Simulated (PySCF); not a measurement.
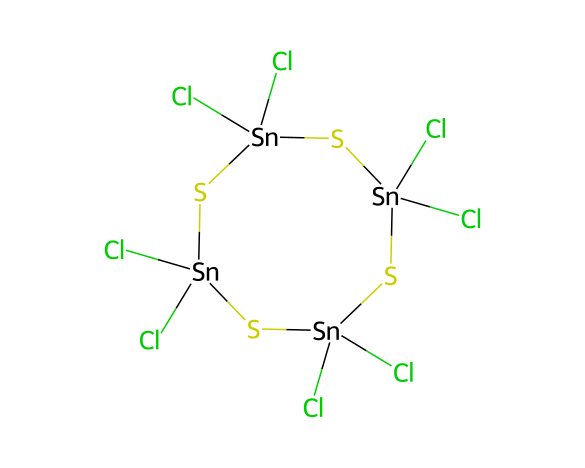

Source: calculation with PySCF.

2D structure.

> Give its SMILES.

[Cl][Sn]1([Cl])[S][Sn]([Cl])([Cl])[S][Sn]([Cl])([Cl])[S][Sn]([Cl])([Cl])[S]1

> Give the formula, hydrogens included.

Sn4S4Cl8.

Run time: the PBE0-D3(BJ)/def2-SVP geometry optimisation behind this (16 atoms in its input) took 21 min of wall time on 2 threads of AMD EPYC 7R43, with a peak memory of 5 GiB. The host was shared, so the time is rough.
